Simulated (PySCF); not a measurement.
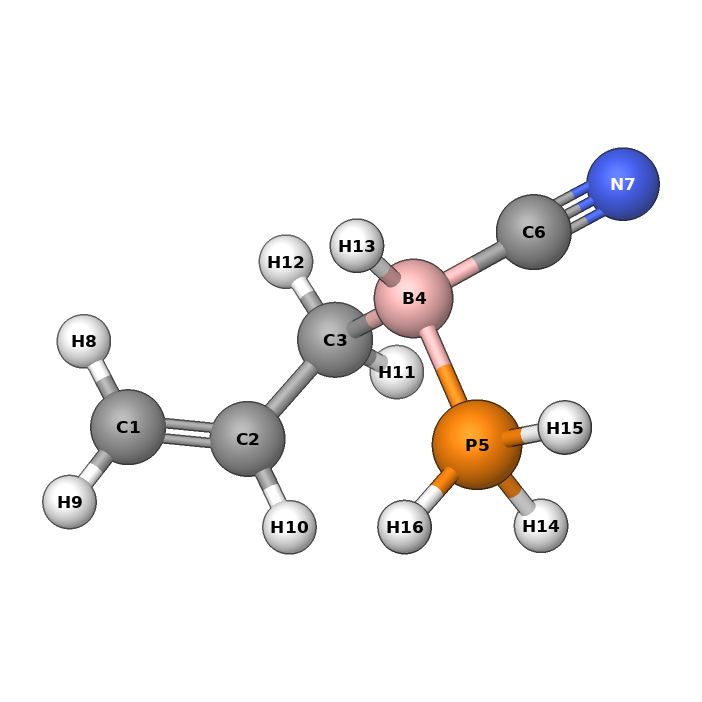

Computed geometry: GFN2-xTB optimisation. No frequency run is at hand to confirm it as a minimum. Method: B3LYP/pcJ-1 indirect spin-spin coupling, non-relativistic, gas phase (PySCF 2.14.0). Isotopes: 11B, 13C, 1H, 15N, 31P.

Give the spin–spin coupling constants of these pairs, with the number of bonds between them: B4/P5, B4/C6, P5/H15, B4/H11, B4/H12, C1/B4, C2/P5, C3/N7, B4/H10, P5/N7, N7/H13.

```csv
pair,bonds apart,J (Hz)
"B4, P5",1,48.2
"B4, C6",1,73.2
"P5, H15",1,371.5
"B4, H11",2,−7.8
"B4, H12",2,−2.5
"C1, B4",3,3.7
"C2, P5",3,16.6
"C3, N7",3,−0.6
"B4, H10",3,2.4
"P5, N7",3,−4.7
"N7, H13",3,−1.3
```

The geometry is semi-empirical. Around B, P such bond lengths and angles can be off by a tenth of an ångström or more and by several degrees, and values that hang on the shape move with them.

The B3LYP/pcJ-1 indirect spin-spin coupling run behind this (16 atoms in its input) needed 2.4 min of wall time on one thread of Arm Neoverse N1, with a peak memory of 1.1 GiB. The host was shared with other jobs, which can slow a run.
